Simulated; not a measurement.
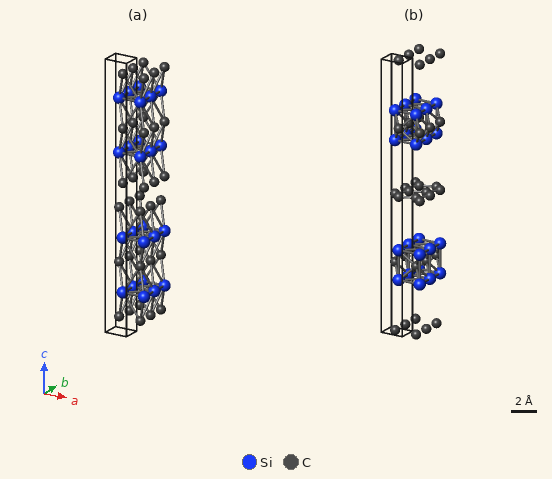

The structure of a crystal of Si$_{2}$C$_{3}$ (a generated structure, set up in P6_3/mmc) (coarse preliminary run) before (left) and after (right) a relaxation, at one scale.

The picture is a ball-and-stick view of the cell of the calculation, repeated 2 × 3 × 1 with one cell outlined, seen slightly off an axis.

Method: DFT PBE, scalar-relativistic, plane waves, PAW. Set-up: plane-wave cutoff 420 eV; k-point mesh 6 × 6 × 1; occupations gaussian; smearing width 0.1 eV; no spin polarisation; cell and atoms relaxed; force threshold 0.04 eV/Å; at most 70 steps.

Question: Summarise the run.

Answer: After 19 accepted moves (20 points after the start) the energy has fallen by 2585 meV per atom. The largest force component goes from 0.24 to 0.014 eV/Å. Pressure: −19.67 GPa at the start and 0.09 GPa at the end. The SCF was repeated once at an unchanged geometry on a basis and grid sized afresh for the cell, which shifted the energy by 0.3 meV per atom at most. The largest moves relative to the cell, 1.14 Å, are those of C atoms. By element the largest moves are C 1.14 Å, Si 1.04 Å. The volume changes by −1.5 %, with a = b 2.636 → 2.617 Å (−0.7 %), c 22.878 → 22.868 Å (0.0 %). Some distances before and after: Si–Si 4.576 → 2.495 Å, C–Si 2.748 → 4.718 Å, C–C 2.748 → 1.511 Å, C–Si 2.748 → 1.959 Å. New near contacts form, among them: C–C (2.75 → 1.51 Å). The space group stays P6_3/mmc (No. 194). Cost: 2.1 min on 1 thread of Intel(R) Xeon(R) Processor @ 2.50GHz (Skylake/Cascade Lake), with other jobs on the host, peak memory 0.41 GiB.

Limits of the set-up: the k-point mesh may be coarse for a cell with partly filled bands.
